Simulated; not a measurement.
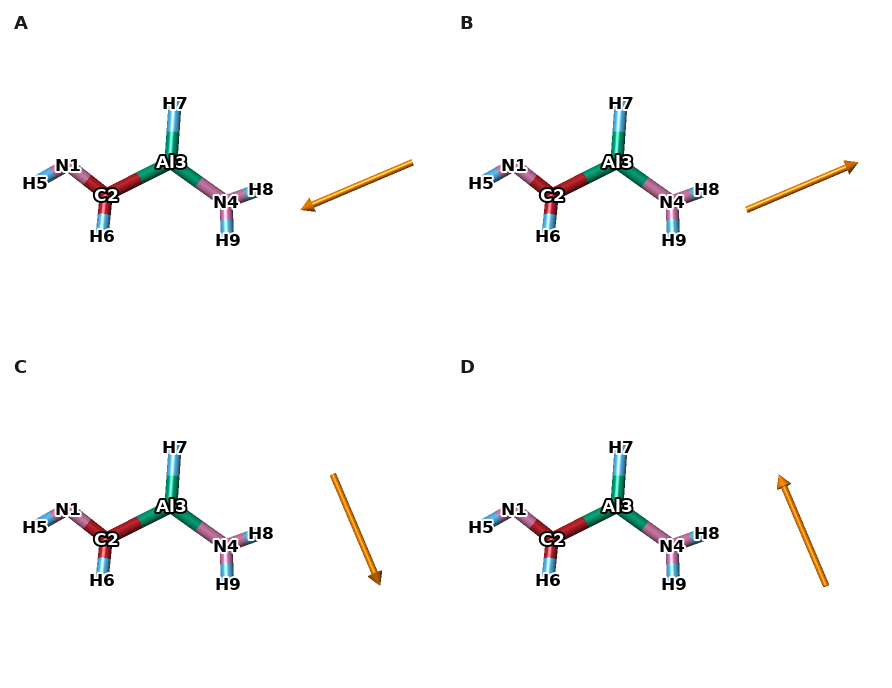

The same molecule four times, each with an arrow. The geometry was computed by an optimisation with PBE0-D4/def2-TZVP. Properties computed with RKS ωB97M-V/def2-TZVPP.

**Which arrow points along the dipole moment, from the negative to the positive end?**

C. The dipole moment is 2.72 D; it points from the side of H7 to the side of H9 (the outermost atoms at the two ends).

Cost: the wB97M-V/def2-TZVPP single point behind this (9 atoms in its input) took 9 s (wall time) on 2 threads of Arm Neoverse V2. The host was shared with other jobs. The program was a development build.
